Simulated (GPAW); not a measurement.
# F K ELNES/XANES of CsMgF3 (Pm-3m) from DFT, part 2 of 3

What does one-electron theory with a core hole give for the F K edge of CsMgF3 (Pm-3m)?

GPAW 26.7.0; X-ray absorption from dipole matrix elements to empty bands, plane-wave PAW LDA.

So far. Step 2 (The field without a hole): The mesh shows a gap of 6.37 eV, so the hole is first treated in a charged cell, without the excited electron. Step 3 (Spectrum without a core hole, F atom 3): Main maxima below 24 eV (height): 2.5 eV (1.32), 3.8 eV (1.35), 5.2 eV (2.48), 14.2 eV (0.83) and 19.5 eV (0.94). A K edge sees empty p states on the absorber.

## Step 5: Spectrum with FCH, F atom 3

The holes are 6.0 Å apart. In GPAW the data set carries the hole's charge, so charge=0 means a charged cell and charge=-1 a neutral one. The excited electron is left out and a uniform background balances the charge. After the field has converged, empty bands are computed with the density fixed and the dipole matrix elements are summed.

xas.py

```python
import numpy as np
from ase import Atoms
from ase.parallel import parprint, paropen
from gpaw import GPAW, PW, FermiDirac, Mixer, MixerDif, setup_paths
from gpaw.test import gen
setup_paths.insert(0, '.')
gen('F', name='fch1s', xcname='LDA', corehole=(1, 0, 1), write_xml=True)
from gpaw.mpi import world
world.barrier()

atoms = Atoms('Cs2Mg2F6',
    cell=[[4.252307, 0, 4.252307],
     [0, 4.252307, 4.252307],
     [0, -4.252307, 4.252307]],
    scaled_positions=[[0, 0, 0],
     [0, 0.5, 0.5],
     [0.5, 0.25, 0.75],
     [0.5, 0.75, 0.25],
     [0.5, 0, 0.5],
     [0.5, 0.5, 0],
     [0.5, 0, 0],
     [0.5, 0.5, 0.5],
     [0, 0.5, 0],
     [0, 0, 0.5]],
    pbc=True)
atoms.calc = calc = GPAW(legacy_gpaw=True, mode=PW(500, force_complex_dtype=True), xc='LDA', setups={4: 'fch1s'},
    kpts={'size': (4, 4, 4), 'gamma': True}, occupations=FermiDirac(0.02),
    charge=0, mixer=Mixer(0.1, 5, 50), maxiter=150,
    convergence={'density': 0.0001, 'eigenstates': 1e-6}, txt='scf.txt')
energy = atoms.get_potential_energy() + calc.get_reference_energy()
ef = calc.get_fermi_level()
out = dict(energy=energy, fermi=ef, forces=atoms.get_forces().tolist())
parprint(f'all-electron energy {energy:.4f} eV, Fermi level {ef:.4f} eV')
ev = np.array([[calc.get_eigenvalues(k, s) for k in range(len(calc.get_ibz_k_points()))] for s in range(calc.get_number_of_spins())])
out['homo'], out['lumo'], out['counts'] = ev[ev < ef].max(), ev[ev > ef].min(), sorted(set((ev < ef).sum((0, 2)).tolist()))
out['filled'] = (ev[:, 0] < ef).sum(1).tolist()

from ase.units import Ha
from gpaw.xas import dipole_matrix_elements
nb = int(calc.get_number_of_electrons() / 2) + 94
top, nb = nb, nb + 8 + nb // 12
nscf = calc.fixed_density(kpts={'size': (5, 5, 5), 'gamma': True}, nbands=nb,
    convergence={'bands': top, 'eigenstates': 1e-5}, maxiter=60, txt='nscf.txt')
cell = atoms.cell.array
ops = [cell.T @ U.T @ np.linalg.inv(cell.T) for U in nscf.wfs.kd.symmetry.op_scc]
filled = [40]  # bands filled in the ground state, by spin
E = np.arange(-6, 34, 0.1)
fwhm = np.interp(E, [4, 25], [0.9, 3.5])
Y, X, zero, highest = 0, 0, 1e9, 1e9
for spin in range(nscf.get_number_of_spins()):
    wfs = nscf.wfs
    A = dipole_matrix_elements(wfs.setups[4])
    eps = np.zeros((wfs.kd.nibzkpts, nb))
    d = np.zeros((3, A.shape[1], wfs.kd.nibzkpts, nb), complex)
    for kpt in wfs.kpt_u:
        if kpt.s == spin and 4 in kpt.P_ani:
            eps[kpt.k] = kpt.eps_n * Ha
            d[:, :, kpt.k] = (kpt.weight * wfs.nspins / 2) ** 0.5 * np.inner(A, kpt.P_ani[4])
    world.sum(eps)
    world.sum(d)
    T = np.einsum('amkn,bmkn->abkn', d, d.conj()).real
    T = sum(np.einsum('ai,ijkn,bj->abkn', R, T, R) for R in ops) / len(ops)
    empty = np.ones_like(eps, bool) & (np.arange(nb) >= filled[spin])
    zero, highest = min(zero, eps[empty].min()), min(highest, eps[:, top - 1].min())
    lines = [(eps, T, empty)] if spin == 0 else lines + [(eps, T, empty)]
for eps, T, empty in lines:
    f = np.einsum('aakn->akn', T).reshape(3, -1)
    x = eps.ravel() - zero
    w = np.interp(x, E, fwhm) / 2.35482
    g = np.exp(-0.5 * ((E[:, None] - x) / w) ** 2) / (w * (2 * np.pi) ** 0.5)
    Y = Y + (f * empty.ravel()) @ g.T
    X = X + (f * ~empty.ravel()) @ g.T
out.update(E=E.round(2).tolist(), xas=Y.tolist(), xes=X.tolist(), zero=zero, valid=highest - zero, nk=len(eps), nb=nb)
for i in range(0, len(E), 10):
    parprint(f'{E[i]:7.2f}', *(f'{v:10.3e}' for v in Y[:, i]))
import json
with paropen('out.json', 'w') as f:
    json.dump(out, f)
```

Started as:

```console
> OMP_NUM_THREADS=1 mpirun -n 2 gpaw python xas.py
```

Numbers of over 12 decimals in the logs are rounded to 6 here.

The log of the run:

```text
Input parameters:
  convergence: {density: 0.0001,
                eigenstates: 1e-06}
  kpts: {gamma: True,
         size: (4, 4, 4)}
  maxiter: 150
  mixer: {backend: pulay,
          beta: 0.1,
          method: separate,
          nmaxold: 5,
          weight: 50}
  mode: {ecut: 500.0,
         force_complex_dtype: True,
         name: pw}
  occupations: {fixmagmom: False,
                name: fermi-dirac,
                width: 0.02}
  setups: {4: fch1s}

Initialize ...

[... PAW data sets ...]

Reference energy: -449613.422425  # eV

Spin-paired calculation

[... convergence settings ...]
Symmetries present (total): 8
  [... symmetry matrices ...]

64 k-points: 4 x 4 x 4 Monkhorst-Pack grid + [1/8,1/8,1/8]
18 k-points in the irreducible part of the Brillouin zone
       k-points in crystal coordinates                weights
   0:     0.00000000    0.00000000    0.00000000          1/64
   1:     0.25000000   -0.25000000   -0.25000000          2/64
   2:     0.25000000   -0.25000000    0.25000000          2/64
   3:     0.25000000    0.00000000    0.00000000          4/64
   4:     0.25000000    0.00000000    0.25000000          4/64
   5:     0.25000000    0.25000000   -0.25000000          2/64
   6:     0.25000000    0.25000000    0.00000000          4/64
   7:     0.25000000    0.25000000    0.25000000          2/64
   8:     0.50000000    0.00000000    0.00000000          2/64
   9:     0.50000000    0.00000000    0.25000000          8/64
          ...
  17:     0.50000000    0.50000000    0.50000000          1/64

Wave functions: Plane wave expansion
  Cutoff energy: 500.000 eV
  Number of coefficients (min, max): 3839, 3928
  Pulay-stress correction: 0.000000 eV/Ang^3 (de/decut=0.000000)
  Using FFTW library
  Wavefunction extrapolation:
    Improved wavefunction reuse through dual PAW basis

Occupation numbers: Fermi-Dirac:
  width: 0.0200  # eV

Eigensolver
   Davidson(niter=2)

Densities:
  Coarse grid: 32*32*32 grid
  Fine grid: 64*64*64 grid
  Total Charge: 1.000000

Density mixing:
  Method: separate
  Backend: pulay
  Linear mixing parameter: 0.1
  old densities: 5
  Width of damping distribution: 1.1
  Damping of long wavelength oscillations: 50

[... Hamiltonian set-up ...]
Number of atoms: 10
Number of atomic orbitals: 50
Number of bands in calculation: 50
Number of valence electrons: 80
Bands to converge: occupied

... initialized

Initializing position-dependent things.

Density initialized from atomic densities
Creating initial wave functions:
  50 bands from LCAO basis set

               Mg
              F
            Mg F

        Cs
          F F
              F

       F
        Cs

Atomic positions and initial magnetic moments

Positions:
   0 Cs     0.000000    0.000000    0.000000    ( 0.0000,  0.0000,  0.0000)
   1 Cs     0.000000    0.000000    4.252307    ( 0.0000,  0.0000,  0.0000)
   2 Mg     2.126154   -2.126154    6.378461    ( 0.0000,  0.0000,  0.0000)
   3 Mg     2.126154    2.126154    6.378461    ( 0.0000,  0.0000,  0.0000)
   4 F      2.126154   -2.126154    4.252307    ( 0.0000,  0.0000,  0.0000)
   5 F      2.126154    2.126154    4.252307    ( 0.0000,  0.0000,  0.0000)
   6 F      2.126154    0.000000    2.126154    ( 0.0000,  0.0000,  0.0000)
   7 F      2.126154    0.000000    6.378461    ( 0.0000,  0.0000,  0.0000)
   8 F      0.000000    2.126154    2.126154    ( 0.0000,  0.0000,  0.0000)
   9 F      0.000000   -2.126154    2.126154    ( 0.0000,  0.0000,  0.0000)

Unit cell:
           periodic     x           y           z      points  spacing
  1. axis:    yes    4.252307    0.000000    4.252307    32     0.1329
  2. axis:    yes    0.000000    4.252307    4.252307    32     0.1534
  3. axis:    yes    0.000000   -4.252307    4.252307    32     0.1534

  Lengths:   6.013670   6.013670   6.013670
  Angles:   90.000000  60.000000  60.000000

Effective grid spacing dv^(1/3) = 0.1674

iter:   1   -77.953984
iter:   2   -75.569460   -1.09  -1.19
iter:   3   -72.354367   -0.69  -1.27
iter:   4   -72.072766   -1.79  -1.50
iter:   5   -72.071720   -1.94  -1.72
iter:   6   -72.037243c  -1.73  -2.08
iter:   7   -71.994823   -2.69  -2.26
iter:   8   -71.997497   -3.22  -2.84
iter:   9   -71.993743c  -3.29  -2.78
iter:  10   -71.993290c  -5.03  -3.15
iter:  11   -71.993257c  -5.20  -3.40
iter:  12   -71.993308c  -5.10  -3.52
iter:  13   -71.993298c  -4.95  -3.54
iter:  14   -71.993275c  -5.94  -3.70
iter:  15   -71.993257c  -5.59  -3.93
iter:  16   -71.993251c  -6.44c -4.23c

Converged after 16 iterations.

Dipole moment: (0.000000, 0.000000, 0.000000) |e|*Ang

Energy contributions relative to reference atoms: (reference = -449613.422425)

Kinetic:        +23.463739
Potential:      -42.855887
External:        +0.000000
XC:             -53.752975
Entropy (-ST):   -0.000000
Local:           +1.151872
SIC:             +0.000000
--------------------------
Free energy:    -71.993251
Extrapolated:   -71.993251

Showing only first 2 kpts
 Kpt  Band  Eigenvalues  Occupancy
  0    38      2.11737    2.00000
  0    39      2.11737    2.00000
  0    40      7.20598    0.00000
  0    41      9.71762    0.00000

  1    38      1.67958    2.00000
  1    39      1.67959    2.00000
  1    40      9.89800    0.00000
[...]
Fermi level: 3.86026

Gap: 5.089 eV
Transition (v -> c):
  (s=0, k=0, n=39, [0.00, 0.00, 0.00]) -> (s=0, k=0, n=40, [0.00, 0.00, 0.00])
No difference between direct/indirect transitions

Forces in eV/Ang:
  0 Cs    0.00000    0.00000    0.00000
  1 Cs    0.00000    0.00000    0.00000
  2 Mg    0.00000   -0.00000    3.00382
  3 Mg    0.00000   -0.00000   -3.00382
  4 F     0.00000    0.00000    0.00000
  5 F     0.00000    0.00000    0.00000
  6 F    -0.00000    0.00000    0.00000
  7 F    -0.00000    0.00000    0.00000
  8 F     0.00000    0.00000    0.00000
  9 F     0.00000    0.00000   -0.00000
Scalar-relativistic atomic LDA calculation for F (Fluorine, Z=9)
Core hole in 1s state (1s occupation: 1.0)
300 radial gridpoints.
|------------------------------------------------|
|------------------------------------------------|
[... the atom generator's iteration count ...]

Energy contributions:
-------------------------
Kinetic:      +73.074518
XC:            -7.529720
Potential:   -138.883139
-------------------------
Total:        -73.338341

state      eigenvalue         ekin         rmax
-----------------------------------------------
1s^1.0 :   -27.508849    38.870947        0.112
2s^2.0 :    -1.877741     5.094802        0.712
2p^5.0 :    -1.212468     4.802793        0.605
-----------------------------------------------
(units: Bohr and Hartree)

Generating PAW setup
Kinetic energy of the core from tauc = 38.910803
Cutoffs:
rc(s)=1.200
rc(p)=1.200
rc(d)=1.200
rc(vbar)=1.080
rc(comp)=1.200
rc(nct)=1.200

Kinetic energy of the core states: 38.870947
Charge: 1.0
Core electrons: 1.0
Valence electrons: 7.0
Pseudo-core charge: 0.000102
Shape function alpha=6.944
Pseudo-electron charge 5.398325
state    eigenvalue         norm
--------------------------------
2s(2) :    -1.877741     1.039630
*s    :    -0.877741
2p(5) :    -1.212468     0.663793
*p    :    -0.212468
*d    :     0.000000
--------------------------------

Diagonalizing with gridspacing h=0.050

state   all-electron     PAW
-------------------------------
2s:      -1.877741    -1.879888
2p:      -1.212468    -1.215269
*d:                   -0.058611
*f:                   -0.013370
-------------------------------
all-electron energy -449685.4157 eV, Fermi level 3.8603 eV
[...]
31.00  3.453e-05  3.453e-05  2.336e-05
  32.00  4.235e-05  4.235e-05  2.571e-05
  33.00  4.787e-05  4.787e-05  2.805e-05
```

Run time: 2.7 min. Hardware: 2 MPI ranks of Arm Neoverse V2, shared host; peak memory 0.48 GiB.

The F K spectrum, F atom 3, full core hole (charged cell) (energy from the lowest empty level; intensity scaled to a mean of 1 over the first 20 eV):

```
E (eV)  intensity
  -2.0       0.00
  -0.5       0.00
   1.0       0.15
   2.5       1.96
   4.0       2.15
   5.5       1.89
   7.0       1.23
   8.5       1.08
  10.0       0.84
  11.5       0.61
  13.0       0.62
  14.5       0.73
  16.0       0.66
  17.5       0.80
  19.0       1.05
  20.5       0.99
  22.0       1.02
  23.5       1.20
  25.0       1.12
  26.5       0.86
  28.0       0.67
  29.5       0.73
  31.0       0.94
```

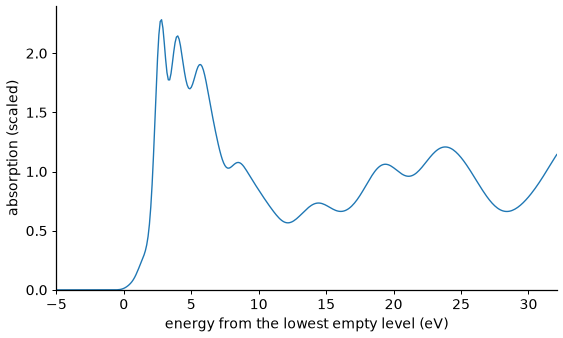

The F K edge, F atom 3, full core hole (charged cell): main maxima at 2.8, 4.0 and 5.7 eV.

Main maxima below 24 eV (height): 2.8 eV (2.28), 4.0 eV (2.15), 5.7 eV (1.90), 8.5 eV (1.08), 19.4 eV (1.06) and 23.8 eV (1.21). 

The hole costs E(hole) − E(ground) = 682.81 eV, and the lowest empty level of the hole cell on the spectrum's mesh lies at 7.21 eV, which puts the zero at 690.01 eV. One term is added: -9.89 eV, since the hole is spin-paired here and a spin-polarised one costs that much less in the free atom (computed apart). The photon energy is then 680.12 eV. The functional and the charged cell's background leave an error in such absolute values: in the free atom LDA prices this hole 4.7 eV below PBE (computed apart), and PBE is itself good to a few eV.

## Step 6: Spectrum with XCH, F atom 3

The holes are 6.0 Å apart. In GPAW the data set carries the hole's charge, so charge=0 means a charged cell and charge=-1 a neutral one. The excited electron is kept in the cell, where it fills the lowest empty states and screens the hole. After the field has converged, empty bands are computed with the density fixed and the dipole matrix elements are summed.

Changed against the first core-hole run: core hole to XCH, with the smearing that suits a partly filled band.

xas.py, as its differences from that of step 5:

```diff
@@ -26,4 +26,4 @@
 atoms.calc = calc = GPAW(legacy_gpaw=True, mode=PW(500, force_complex_dtype=True), xc='LDA', setups={4: 'fch1s'},
-    kpts={'size': (4, 4, 4), 'gamma': True}, occupations=FermiDirac(0.02),
-    charge=0, mixer=Mixer(0.1, 5, 50), maxiter=150,
+    kpts={'size': (4, 4, 4), 'gamma': True}, occupations=FermiDirac(0.04),
+    charge=-1, mixer=Mixer(0.1, 5, 50), maxiter=150,
     convergence={'density': 0.0001, 'eigenstates': 1e-6}, txt='scf.txt')
```

The log of the run:

```text
Input parameters:
  charge: -1
  convergence: {density: 0.0001,
                eigenstates: 1e-06}
  kpts: {gamma: True,
         size: (4, 4, 4)}
  maxiter: 150
  mixer: {backend: pulay,
          beta: 0.1,
          method: separate,
          nmaxold: 5,
          weight: 50}
  mode: {ecut: 500.0,
         force_complex_dtype: True,
         name: pw}
  occupations: {fixmagmom: False,
[...]
*p    :    -0.212468
*d    :     0.000000
--------------------------------

Diagonalizing with gridspacing h=0.050

state   all-electron     PAW
-------------------------------
2s:      -1.877741    -1.879888
2p:      -1.212468    -1.215269
*d:                   -0.058611
*f:                   -0.013370
-------------------------------
all-electron energy -449676.9186 eV, Fermi level 9.1588 eV
[...]
32.00  4.204e-05  4.204e-05  2.497e-05
  33.00  4.779e-05  4.779e-05  2.710e-05
[key lines of the parts left out:]
Converged after 16 iterations.
Dipole moment: (0.000000, -0.000000, 0.000000) |e|*Ang
Free energy:    -63.501383
Fermi level: 9.15880
```

The job ended after 2.7 min (2 MPI ranks; peak memory 0.49 GiB).

```
E (eV)  first run  this run
  -2.0       0.00      0.00
  -1.0       0.00      0.00
   0.0       0.01      0.01
   1.0       0.15      0.15
   2.0       0.70      0.80
   3.0       2.09      1.88
   4.0       2.15      1.92
   5.0       1.71      1.83
   6.0       1.81      1.76
   7.0       1.23      1.22
   8.0       1.04      1.16
   9.0       1.03      1.08
  10.0       0.84      0.85
  11.0       0.68      0.67
  12.0       0.57      0.59
  13.0       0.62      0.67
  14.0       0.72      0.74
  15.0       0.71      0.69
  16.0       0.66      0.63
  17.0       0.72      0.71
  18.0       0.89      0.89
  19.0       1.05      1.05
  20.0       1.03      1.01
  21.0       0.96      0.94
  22.0       1.02      1.01
  23.0       1.16      1.15
  24.0       1.21      1.21
  25.0       1.12      1.14
  26.0       0.95      0.98
  27.0       0.78      0.79
  28.0       0.67      0.68
  29.0       0.68      0.68
  30.0       0.79      0.78
  31.0       0.94      0.93
  32.0       1.13      1.12
```

Against the first run the r.m.s. difference is 6 %. The highest intensity below 16 eV goes from 2.8 eV (2.28) to 2.7 eV (2.09).

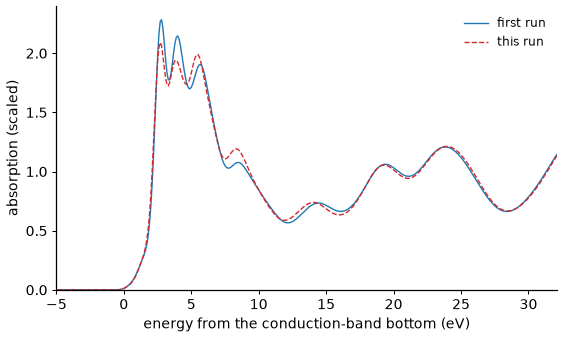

The effect of the change (core hole to XCH).

The photon energy of the zero moves by +1.29 eV.

## Step 7: Spectrum with HCH, F atom 3

The holes are 6.0 Å apart. The data set carries half a charge, which charge=0 leaves uncompensated but for the background. Half a hole is Slater's transition state, a compromise that weakens the attraction. After the field has converged, empty bands are computed with the density fixed and the dipole matrix elements are summed.

Changed against the first core-hole run: core hole from full to half.

xas.py, as its differences from that of step 6:

```diff
@@ -6,3 +6,3 @@
 setup_paths.insert(0, '.')
-gen('F', name='fch1s', xcname='LDA', corehole=(1, 0, 1), write_xml=True)
+gen('F', name='hch1s', xcname='LDA', corehole=(1, 0, 0.5), write_xml=True)
 from gpaw.mpi import world
@@ -25,5 +25,5 @@
     pbc=True)
-atoms.calc = calc = GPAW(legacy_gpaw=True, mode=PW(500, force_complex_dtype=True), xc='LDA', setups={4: 'fch1s'},
-    kpts={'size': (4, 4, 4), 'gamma': True}, occupations=FermiDirac(0.04),
-    charge=-1, mixer=Mixer(0.1, 5, 50), maxiter=150,
+atoms.calc = calc = GPAW(legacy_gpaw=True, mode=PW(500, force_complex_dtype=True), xc='LDA', setups={4: 'hch1s'},
+    kpts={'size': (4, 4, 4), 'gamma': True}, occupations=FermiDirac(0.02),
+    charge=0, mixer=Mixer(0.1, 5, 50), maxiter=150,
     convergence={'density': 0.0001, 'eigenstates': 1e-6}, txt='scf.txt')
```

The log of the run:

```text
Input parameters:
  convergence: {density: 0.0001,
                eigenstates: 1e-06}
  kpts: {gamma: True,
         size: (4, 4, 4)}
  maxiter: 150
  mixer: {backend: pulay,
          beta: 0.1,
          method: separate,
          nmaxold: 5,
          weight: 50}
  mode: {ecut: 500.0,
         force_complex_dtype: True,
         name: pw}
  occupations: {fixmagmom: False,
                name: fermi-dirac,
[...]
*p    :     0.221090
*d    :     0.000000
--------------------------------

Diagonalizing with gridspacing h=0.050

state   all-electron     PAW
-------------------------------
2s:      -1.456448    -1.458345
2p:      -0.778910    -0.781392
*d:                    0.001853
*f:                    0.033773
-------------------------------
all-electron energy -450036.2593 eV, Fermi level 4.0142 eV
[...]
32.00  4.253e-05  4.253e-05  2.737e-05
  33.00  5.163e-05  5.163e-05  2.939e-05
[key lines of the parts left out:]
Converged after 16 iterations.
Dipole moment: (0.000000, 0.000000, 0.000000) |e|*Ang
Free energy:    -59.950185
Fermi level: 4.01424
```

Wall time 2.7 min (2 MPI ranks); peak memory 0.48 GiB.

```
E (eV)  first run  this run
  -2.0       0.00      0.00
  -1.0       0.00      0.00
   0.0       0.01      0.01
   1.0       0.15      0.13
   2.0       0.70      0.79
   3.0       2.09      1.47
   4.0       2.15      1.64
   5.0       1.71      2.16
   6.0       1.81      1.86
   7.0       1.23      1.27
   8.0       1.04      1.26
   9.0       1.03      1.17
  10.0       0.84      0.92
  11.0       0.68      0.70
  12.0       0.57      0.61
  13.0       0.62      0.69
  14.0       0.72      0.78
  15.0       0.71      0.72
  16.0       0.66      0.64
  17.0       0.72      0.68
  18.0       0.89      0.84
  19.0       1.05      0.98
  20.0       1.03      0.93
  21.0       0.96      0.82
  22.0       1.02      0.84
  23.0       1.16      0.99
  24.0       1.21      1.12
  25.0       1.12      1.13
  26.0       0.95      1.02
  27.0       0.78      0.85
  28.0       0.67      0.69
  29.0       0.68      0.63
  30.0       0.79      0.67
  31.0       0.94      0.78
```

Against the first run the r.m.s. difference is 16 %. Another feature, at 5.3 eV (2.20), becomes the highest below 16 eV; the one at 2.8 eV (2.28) is now at 2.6 eV (1.72).

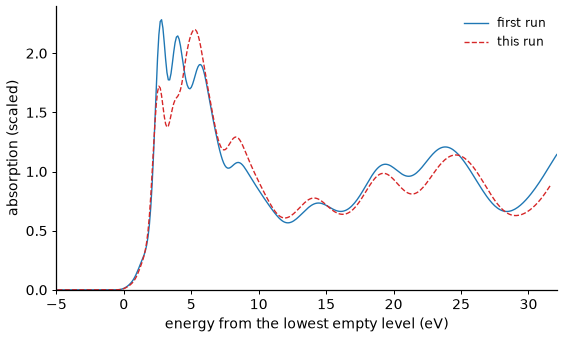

The effect of the change (core hole from full to half).

(Continued in part 3 of 3.)

[Banner, clock and machine lines of the logs are left out without a mark of their own.]

[Logs are printed without paths, hosts, clocks, repeated set-up lines and the standing remarks that a program may print on its own settings, such as how far it seeks lower states.]

[Hosts, paths, dates, database ids (printed as entryN), source tags and the programs' standing remarks are cut or masked in the printed files.]

[Lists of maxima count a maximum above −3 eV only where it reaches 4 % of the highest in the window and stands out from its surroundings by 2 % of it (1.5 % where it reaches 55 %); shoulders and weaker maxima are passed over, and of the rest the first, up to two pre-edge ones and the few strongest are named.]
